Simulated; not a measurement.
**SrCl2 (fluorite (111) film, 3 layers): the gap up the ladder of methods**

Aim: the gap of SrCl2 (fluorite (111) film, 3 layers) at several levels of theory on one structure, with the time that each takes.

Calculated with an electronic-structure code; density functionals, hybrids and G0W0, plane waves, PAW.

## (1) The starting structure

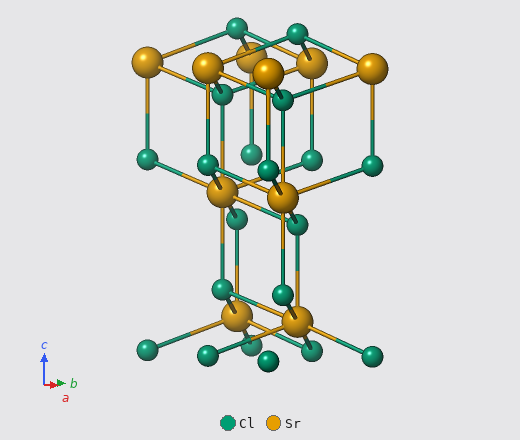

The starting structure, seen from the side, with the c axis up (chlorine teal, strontium orange). 2×1×1 cells are drawn. Bonds to atoms that aren't drawn are left out. Some periodic images of atoms are drawn too.

The cell holds 9 atoms: 6 Cl and 3 Sr. Cell: a = 4.933 Å, b = 4.933 Å, c = 42.200 Å, α = 90.0°, β = 90.0°, γ = 120.0°. It derives from SrCl2. Vacuum lies along c.

The structure was relaxed with LDA (ions only). The runs that relaxed it are not among those shown. The default PAW set here is soft_2. Its files were made with PBE. The Coulomb interaction is cut off across the vacuum.

## (2) LDA on the 6×6×1 mesh

The cheap functional maps the bands first; the places of the edges decide which points the dearer methods must see.

This step: DFT, LDA, plane waves, PAW.

Contents of input.yaml:

```yaml
crystal:
  lattice:
    - [4.9332718803, 0.0, 0.0]
    - [-2.4666359402, 4.2723387721, 0.0]
    - [0.0, 0.0, 42.2]
  atoms:
    - { symbol: Cl, position: [0.6666666667, 0.3333333333, 0.5685053322] }
    - { symbol: Sr, position: [0.0, 0.0, 0.5896066622] }
    - { symbol: Cl, position: [0.3333333333, 0.6666666667, 0.612664676] }
    - { symbol: Cl, position: [0.3333333333, 0.6666666667, 0.4785028451] }
    - { symbol: Sr, position: [0.6666666667, 0.3333333333, 0.5] }
    - { symbol: Cl, position: [0.0, 0.0, 0.5214971549] }
    - { symbol: Cl, position: [0.0, 0.0, 0.387335324] }
    - { symbol: Sr, position: [0.3333333333, 0.6666666667, 0.4103933378] }
    - { symbol: Cl, position: [0.6666666667, 0.3333333333, 0.4314946678] }
  periodic: [true, true, false]
kpoints:
  mp_grid: { grid: [6, 6, 1] }
  band_path:
    path:
      - [0, 0, 0]
      - [0.5, 0, 0]
      - [0.3333333333333, 0.3333333333333, 0]
      - [0, 0, 0]
    npoints: 10
hamiltonian:
  xc: lda
scf:
  occupations: { method: fermi_dirac, width: 0.02 }
  n_extra_bands: 7
output:
  eigenvalues: true
  forces: true
  stress: true
  write_density: true
  write_potential: true
  elf: true
  volumetric_format: npy
```

Started as:

```sh
$ dft run input.yaml --threads 4 --pin off --max-ram 17510MiB --backend cpu --events-out ev --progress --plain --runs-dir out
```

Numbers of over 12 decimals in the logs are rounded to 6 here.

What it wrote:

```text
scf.n_extra_bands = 7 over 36 filled bands (N_el = 72.0): the run solves 43 bands
Engine: dft, aarch64-unknown-linux-gnu
Pseudopotentials: kind: paw
Pseudopotential: Cl, paw, valence charge 7, recommended cutoff 420 eV (normal), Cl.paw
Pseudopotential: Sr, paw, valence charge 10, recommended cutoff 420 eV (normal), Sr.paw
Functional definition: SPW92
  exchange = slater_x
  correlation = pw_c
Crystal: 9 atoms, lattice volume = 889.433 Å³
Basis set: ecut = 420 eV, 17391 PW (Γ)
Bands: 43, of which v1, the nominal top of the filled ones, is band 36 counted from 1 (35 counted from 0)
Symmetry: 12 space group operations
Space group: P-3m1 (ITA 164), of the structure as read, at distance tolerance 9.6e-5 Å
k-points: 7 of 36
Non-local potential: Cl, projectors of the file, l = 0: 2, l = 1: 2, l = 2: 2
Non-local potential: Sr, projectors of the file, l = 0: 3, l = 1: 2, l = 2: 2
PAW form: soft (Blöchl's): semilocal exchange-correlation on the pseudo side does not see the compensation charge
PAW frozen core: Cl, regenerated for the run's functional, and the local potential with it (the file was generated under x = pbe(κ = 0.804, μ = 0.219515), c = pbe(β = 0.066725))
PAW frozen core: Sr, regenerated for the run's functional, and the local potential with it (the file was generated under x = pbe(κ = 0.804, μ = 0.219515), c = pbe(β = 0.066725))
PAW one-centre angular grid: Cl, 110 points (default); XC on 64 Gauss nodes
PAW one-centre angular grid: Sr, 110 points (default); XC on 64 Gauss nodes
Initial density: superposition of atomic densities (neutral atoms: chi_scale 0, normalization atom), corrected by the library's trained network
Initial wavefunctions: pseudopotential atomic-orbital guess
Functional: x = slater, c = lda
SCF iter   1: F=—  HF=-16619.403007 eV  |F-HF|=—  |Δ(HF+E_count)|=         —  Δρ=3.28e-3  dr2=9.81e-2  ethr=1.77e-3  ⟨swp⟩=23.1  Hψ=2831  notcnv=0
preconditioner: auto → Resta (q_TF=auto, 1.794 Å⁻¹)  ε∞=1.6  [insulator: Δε(μ)=4.917 eV  Ē_g=13.145 eV  σ=0.020 eV  W_gap=1.00  n_scr=102 (ndim 8)  ℏωp=10.1 eV  f_vac=0.707  D(μ)=0.00/eV (n_scr^D=0)  ε∞_Penn≈1.6  vacuum switching on, ρ_ref=1.3e-2 e/Å³]
SCF iter   2: F=—  HF=-16619.378056 eV  |F-HF|=—  |Δ(HF+E_count)|=   2.50e-2  Δρ=1.48e-3  dr2=1.00e-2  ethr=1.36e-4  ⟨swp⟩=4.1  Hψ=710  notcnv=0  defer=11
SCF iter   3: F=—  HF=-16619.375991 eV  |F-HF|=—  |Δ(HF+E_count)|=   2.06e-3  Δρ=4.64e-4  dr2=1.34e-3  ethr=1.39e-5  ⟨swp⟩=2.3  Hψ=511  notcnv=0  defer=11
SCF iter   4: F=—  HF=-16619.375869 eV  |F-HF|=—  |Δ(HF+E_count)|=   1.22e-4  Δρ=4.84e-5  dr2=1.92e-5  ethr=1.86e-6  ⟨swp⟩=2.7  Hψ=639  notcnv=0  defer=11
SCF iter   5: F=—  HF=-16619.375897 eV  |F-HF|=—  |Δ(HF+E_count)|=   2.82e-5  Δρ=1.55e-5  dr2=3.33e-6  ethr=2.67e-8  ⟨swp⟩=2.9  Hψ=632  notcnv=0  defer=11
SCF iter   6: F=—  HF=-16619.375897 eV  |F-HF|=—  |Δ(HF+E_count)|=   2.57e-7  Δρ=5.29e-6  dr2=4.06e-7  ethr=4.62e-9  ⟨swp⟩=3.0  Hψ=624  notcnv=0  defer=11
SCF iter   7: F=-16619.375897 eV  HF=-16619.375897 eV  |F-HF|=1.84e-9  |Δ(HF+E_count)|=   5.22e-8  Δρ=1.40e-6  dr2=1.87e-8  ethr=1.39e-10  ⟨swp⟩=27.6  Hψ=3743  notcnv=0
SCF 1 converged in 7 iterations: F = -16619.375897 eV  dr2 = 1.87e-8
[...]
NSCF: frozen V_eff on 31 k-points
WARN: The output density's exchange-correlation potential varies sharply where the density is thin. Do not read a vacuum level from v_tot or v_xc, or from such a field of the output density. On a cell that repeats whose density bears no net charge and no dipole along the vacuum's axis use v_es (v_loc + v_h of the components); under efield.dipole_correction with no amplitude use v_es + v_field, which holds any externa [...]
SCF converged after 7 iterations
Free energy (F): -16619.375897 eV
Harris-Foulkes:  -16619.375897 eV  (|F-HF|=1.84e-9)
Internal energy: -16619.375897 eV  (E = F + TS)
E sigma→0 (E₀):  -16619.375897 eV
Fermi energy:    -4.665391 eV
--- Per-component energies (eV) ---
  E_band       = -1174.314362
  E_kinetic    = 1703.317841
  E_local      = -155537.128140  (includes V_loc(G=0)·N_el)
  E_nonlocal   = 799.098146
  E_hartree    = 76598.022912
  E_xc         = -1151.574127
  E_vxc        = -1215.947263  (∫ρ·V_xc dr)
  E_paw        = -11542.957666  (= ΣΔE_a)
  E_vpaw       = -119.687076  (= ΣTr[D̂ρ^β])
  E_aug_tail   = 0.000591  (compensation charges beyond the density's cutoff)
  E_ewald      = 72509.819188
  E_core_change = 2.025357  (= ΣΔE_core)
  E_smearing   = -0.000000  (= −TS)
  E_closure    = 0.000000  (closes the sum)
  Σ components = -16619.375897   (vs F -16619.375897, Δ=0.00e0)
--- Forces (eV/Å), atoms counted from 1 ---
  atom   1  Cl    -0.00000000     0.00000000    -0.00324434
  atom   2  Sr    -0.00000000     0.00000000    -0.00005636
  atom   3  Cl     0.00000000     0.00000000    -0.00059519
  atom   4  Cl    -0.00000000     0.00000000    -0.00267461
  atom   5  Sr    -0.00000000     0.00000000     0.00000000
  atom   6  Cl     0.00000000     0.00000000     0.00267461
  atom   7  Cl    -0.00000000    -0.00000000     0.00059519
  atom   8  Sr     0.00000000    -0.00000000     0.00005636
  atom   9  Cl     0.00000000     0.00000000     0.00324434
  max |Σ_I F_I| component: 3.47e-18 eV/Å
--- 2D stress c σ (N/m, compression-positive) ---
       -3.473456       0.000000       0.000000
        0.000000      -3.473456       0.000000
        0.000000       0.000000       0.000000
  P = ½ c Tr σ = -3.4735 N/m
--- Band table (eV; the first three rows and the last of 7) ---
  k-point 0: bands = [... 32 lower, -7.5781, -7.5781, -7.4653, -7.4653, -2.1699, -1.7673 (-1.7673°), -1.2371 (-1.2371°), -1.2371 (-1.2371°), ... 3 higher]
  k-point 1: bands = [... 32 lower, -7.5621, -7.4902, -7.4814, -7.4559, -1.7365 (-1.7365°), -1.5494 (-1.5494°), -1.0862 (-1.0862°), -1.0771 (-1.0771°), ... 3 higher]
  k-point 2: bands = [... 32 lower, -7.5490, -7.5364, -7.3818, -7.2819, -1.6117, -1.1602, -1.0208 (-1.0208°), -0.9072 (-0.9072°), ... 3 higher]
  k-point 6: bands = [... 32 lower, -7.4950, -7.4050, -7.3115, -7.3115, -1.3534, -1.3534, -0.8307, -0.6714, ... 3 higher]
  ° read free of the cell's end (the report's vacuum.weakly_bound_levels)
```

It took 20 s on 4 threads of Arm Neoverse V1, shared host; peak memory 1.4 GiB; 78 s of CPU time.

Reading the cycles: dr2 is the Hartree energy of the density residual (eV), the measure of convergence; HF is the Harris–Foulkes estimate of the energy, which meets the free energy F at convergence.

This step gave:

```
filled bands                    : 36
gap                             : 5.018 eV
valence top at                  : M
conduction bottom at            : Γ
least direct gap                : 5.295 eV
cell height                     : 42.2 Å
thickness between outer atoms   : 9.509 Å
ionisation potential (top face) : 7.188 eV
electron affinity (top face)    : 2.170 eV
```

The gap is indirect, with the least direct gap 0.28 eV higher.

## (3) LDA+SOC on the 6×6×1 mesh

Spin-orbit coupling can split or shift the edges; a non-collinear run measures by how much.

This step: DFT, LDA with spin-orbit coupling, plane waves, PAW.

input.yaml, the sections that differ from step 2:

```yaml
kpoints:
  mp_grid: { grid: [6, 6, 1] }
  band_path:
    path: [[0.0, 0.0, 0.0], [0.5, 0.0, 0.0], [0.3333333333, 0.3333333333, 0.0]]
    npoints: 1
scf:
  occupations: { method: fixed }
  n_extra_bands: 14
magnetization:
  noncollinear: true
  spin_orbit: true
output:
  eigenvalues: true
  forces: true
  stress: true
# crystal, hamiltonian: as in step 2
```

What it wrote:

```text
[...]
non-collinear run that drives no moment, with spin-orbit: no starting moment large enough to seed its density (crystal.atoms[].spin), no starting occupations that ask for one, no magnetisation constraint and no magnetic field, so the semilocal B_xc is pinned to zero
Crystal: 9 atoms, lattice volume = 889.433 Å³
Basis set: ecut = 420 eV, 17391 PW (Γ)
Bands: 86, of which v1, the nominal top of the filled ones, is band 72 counted from 1 (71 counted from 0)
Symmetry: 12 space group operations + 12 with time reversal
[...]
k-points: 7 of 36
Projection manifold: j_resolved (fully-relativistic pseudo-atomic orbitals)
[...]
atom   8  Sr     0.00000000    -0.00000000     0.00016862
  atom   9  Cl     0.00000000    -0.00000000     0.00315868
  max |Σ_I F_I| component: 8.67e-18 eV/Å
--- 2D stress c σ (N/m, compression-positive) ---
       -3.474192      -0.000000      -0.000000
       -0.000000      -3.474192       0.000000
        0.000000       0.000000       0.000000
  P = ½ c Tr σ = -3.4742 N/m
--- Band table (eV; the first three rows and the last of 7) ---
  k-point 0: bands = [... 68 lower, -7.4843, -7.4843, -7.4146, -7.4146, -2.1693, -2.1693, -1.7670 (-1.7670°), -1.7670 (-1.7670°), ... 10 higher]
  k-point 1: bands = [... 68 lower, -7.4482, -7.4482, -7.4415, -7.4415, -1.7363 (-1.7363°), -1.7363 (-1.7363°), -1.5490 (-1.5490°), -1.5490 (-1.5490°), ... 10 higher]
  k-point 2: bands = [... 68 lower, -7.3767, -7.3767, -7.2791, -7.2791, -1.6109, -1.6109, -1.1603, -1.1603, ... 10 higher]
  k-point 6: bands = [... 68 lower, -7.3178, -7.3178, -7.2982, -7.2982, -1.3540, -1.3540, -1.3517, -1.3517, ... 10 higher]
  ° read free of the cell's end (the report's vacuum.weakly_bound_levels)
[key lines of the parts left out:]
SCF converged after 8 iterations
Magnetization: |M| = 0.0000 μB,  M = (+0.0000, +0.0000, +0.0000) μB
Free energy (F): -16621.195806 eV
Fermi energy:    -7.186372 eV
```

Run time: 87 s. Hardware: 4 threads; peak memory 3.9 GiB; 5.7 min of CPU time.

This step gave:

```yaml
gap: 5.017 eV
valence_top_at: M
conduction_bottom_at: Γ
least_direct_gap: 5.245 eV
cell_height: 42.2 Å
thickness_between_outer_atoms: 9.509 Å
ionisation_potential_top_face: 7.186 eV
electron_affinity_top_face: 2.169 eV
```

The gap is that of LDA.

## (4) HSE06 on the 3×3×1 mesh

The screened hybrid is the usual rung above semilocal functionals: a quarter of exact exchange, cut off beyond a few ångström.

This step: DFT, HSE06, plane waves, PAW.

Edit input.yaml of step 3 so:

```diff
@@ -17,3 +17,3 @@
 kpoints:
-  mp_grid: { grid: [6, 6, 1] }
+  mp_grid: { grid: [3, 3, 1] }
   band_path:
@@ -22,12 +22,7 @@
 hamiltonian:
-  xc: lda
+  xc: hse06
 scf:
   occupations: { method: fixed }
-  n_extra_bands: 14
-magnetization:
-  noncollinear: true
-  spin_orbit: true
+  n_extra_bands: 7
 output:
   eigenvalues: true
-  forces: true
-  stress: true
```

What it wrote:

```text
[...]
davidson cushion auto → on  (no smearing: the cushion is to keep the highest requested band from converging to the state above it; pin scf.eigensolver.cushion to override)
Crystal: 9 atoms, lattice volume = 889.433 Å³
Basis set: ecut = 420 eV, 17391 PW (Γ)
Bands: 43, of which v1, the nominal top of the filled ones, is band 36 counted from 1 (35 counted from 0)
[... 1 set-up line as in the run before ...]
[...]
k-points: 3 of 9
[...]
Internal energy: -17144.162247 eV  (E = F + TS)
E sigma→0 (E₀):  -17144.162247 eV
Fermi energy:    -7.986972 eV
[...]
--- Band table (eV) ---
  k-point 0: bands = [... 32 lower, -8.2909, -8.2909, -8.1763, -8.1763, -1.3540, -1.1220, -0.2288, -0.2288, ... 3 higher]
  k-point 1: bands = [... 32 lower, -8.2502, -8.2399, -8.0959, -7.9870, -0.6396, -0.3394, -0.2752, -0.1291, ... 3 higher]
  k-point 2: bands = [... 32 lower, -8.1954, -8.1015, -8.0145, -8.0145, -0.3768, -0.3768, 0.1262, 0.2721, ... 3 higher]
  the weakly bound empty levels are not read free of the cell's end (exact_exchange)
[key lines of the parts left out:]
Free energy (F): -17144.162247 eV
```

It took 3.6 min on 4 threads; peak memory 8.3 GiB.

Numbers from this step:

```yaml
gap: 6.533 eV
valence_top_at: M
conduction_bottom_at: Γ
least_direct_gap: 6.822 eV
ionisation_potential_top_face: 7.887 eV
electron_affinity_top_face: 1.354 eV
```

The gap stands +1.51 eV against LDA.

## (5) G0W0@LDA, 3×3×1 mesh, 1058 empty bands, screening to 65 eV

G0W0 replaces the xc potential by the self-energy, built once from these orbitals. Only a window of levels is corrected, while the sums run over the empty bands that the input names.

This step: G0W0 on LDA, plane waves, PAW.

Edit input.yaml of step 4 so:

```diff
@@ -18,11 +18,12 @@
   mp_grid: { grid: [3, 3, 1] }
-  band_path:
-    path: [[0.0, 0.0, 0.0], [0.5, 0.0, 0.0], [0.3333333333, 0.3333333333, 0.0]]
-    npoints: 1
 hamiltonian:
-  xc: hse06
+  xc: lda
 scf:
   occupations: { method: fixed }
-  n_extra_bands: 7
-output:
-  eigenvalues: true
+  convergence: { dr2_threshold: 1.0e-10 }
+gw:
+  n_empty_bands: 1058
+  ecut_chi: 65.0
+  qp_bands: [v3, c3]
+  qp_kpoints: band_edges
+  screening: { model: contour_deformation }
```

What it wrote:

```text
[...]
Crystal: 9 atoms, lattice volume = 889.433 Å³
Basis set: ecut = 420 eV, 17391 PW (Γ)
Bands: 45, of which v1, the nominal top of the filled ones, is band 36 counted from 1 (35 counted from 0)
[... 1 set-up line as in the run before ...]
[...]
k-points: 3 of 9
[...]
1    35     -7.3806   -20.3956     2.6108   -16.1802  0.7983    -9.0202    -8.9852  root
[...]
2    36     -7.3103   -20.6464     2.5910   -16.5220  0.7994    -8.8738    -8.8436  root
     2    37     -1.3523    -5.4981    -3.4108   -10.5146  0.8475     0.2786     0.2535  root
     2    38     -1.3523    -5.4981    -3.4108   -10.5146  0.8475     0.2786     0.2535  root
     2    39     -0.8298    -5.2903    -3.4182   -10.4600  0.8481     0.9554     0.9217  root
[key lines of the parts left out:]
SCF converged after 9 iterations
Free energy (F): -16619.374333 eV
Fermi energy:    -7.280629 eV
```

The job ended after 8.7 min (4 threads; peak memory 10 GiB).

Numbers from this step:

```
bands summed                                 : 1094
plane waves in the screening matrix          : 1081
G0W0 gap on the mesh                         : 7.845 eV
k of the valence top                         : 0, 0.3333, 0
k of the conduction bottom                   : 0, 0, 0
starting gap on the mesh                     : 5.112 eV
least direct G0W0 gap on the computed points : 8.009 eV
```

The gap on the mesh goes from 5.11 eV to 7.84 eV, a correction of +2.73 eV. Between the two edge states, bare exchange in place of the xc potential would open the gap by 8.18 eV, and correlation takes back 5.45 eV. The start differs from the 5.02 eV found before because this mesh misses an edge.

## (6) Gap and cost by level

Times are wall times on 4 threads of Arm Neoverse V1, shared host, good to a factor of about two. G0W0 rows are gaps on the mesh, lowered by the amount that the mesh misses the start's edges, a rough step that assumes the same correction there, and left as they are where G0W0 moved an edge. Each GW time includes its own self-consistent start, and the row with a band path holds that path's cost.

```csv
level,mesh,"empty bands, cutoff",gap (eV),least direct gap (eV),time
LDA,6×6×1,-,5.02,5.30,20 s
LDA+SOC,6×6×1,-,5.02,5.25,87 s
HSE06,3×3×1,-,6.53,6.82,3.6 min
G0W0@LDA,3×3×1,"1058, 65 eV",7.75,-,8.7 min
```

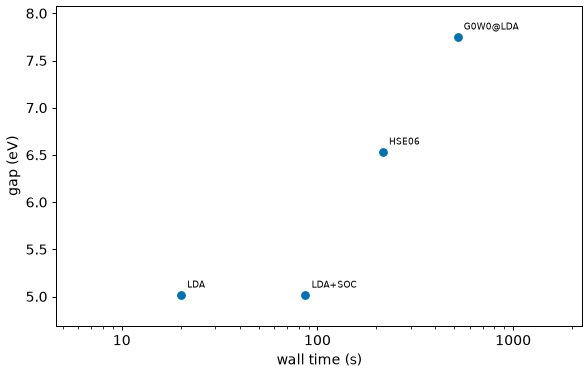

Gap against wall time for each level.

## (7) Results

| Quantity | Value |
| --- | --- |
| LDA | 5.02 eV |
| LDA+SOC | 5.02 eV |
| HSE06 | 6.53 eV |
| G0W0@LDA | 7.75 eV (1094 bands) |
| how G0W0 is read | gap on the mesh, lowered by the amount that the mesh misses the start's edges, a rough step that assumes the same correction there |
| known limits | not at the basis limit; coarse mesh for a sheet; no spin-orbit coupling |

In words: No functional comes within 0.25 eV of G0W0@LDA. Of the functionals, HSE06 lies nearest G0W0@LDA (−1.22 eV), at 0.42 times its time. Spin-orbit coupling changes the LDA gap by −0.001 eV; only rows marked SOC hold it. Bands and cutoff are finite, so the gap is not at the basis limit. The miss can reach some tenths of an eV and take either sign; the mesh is an error of its own. In a film the band edges may be surface states, so its gap need not approach the bulk's. At these cutoffs the gaps of films stand short of the band limit, often by tenths of an eV, while the trend with thickness is less touched. The mesh in the plane is coarse for a sheet; gap and any exciton binding can still move on denser ones.

[Paths, hosts, dates, memory and timing lines, banners, echoed tables and standing remarks are left out of the program output.]

[Logs are printed without paths, hosts, clocks, repeated set-up lines and the standing remarks that a program may print on its own settings, such as how far it seeks lower states.]

[Runs of the session that timed out or met a known fault of the program may be left out.]

[Cells called generated may have been cut or substituted from an entry of the Crystallography Open Database or the Materials Project.]

[Hosts, paths, dates, database ids (printed as entryN), source tags and the programs' standing remarks are cut or masked in the printed files.]
